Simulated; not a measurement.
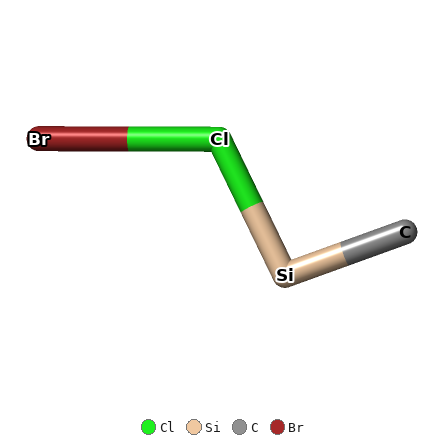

Computed geometry: PBE0-D4/def2-TZVP optimisation. No frequency run is at hand to confirm it as a minimum. Method: RKS PBE0-D4/def2-TZVPP.

Predict the main results.

The species is CBrClSi.
- HOMO energy (Kohn–Sham orbital): −7.28 eV
- LUMO energy (Kohn–Sham orbital): −5.51 eV
- HOMO–LUMO gap: 1.77 eV

Time and hardware: the PBE0-D4/def2-TZVPP run behind this (4 atoms in its input) took 6.5 s on 2 threads of Arm Neoverse V1. The host was shared with other jobs. The program was a development build.
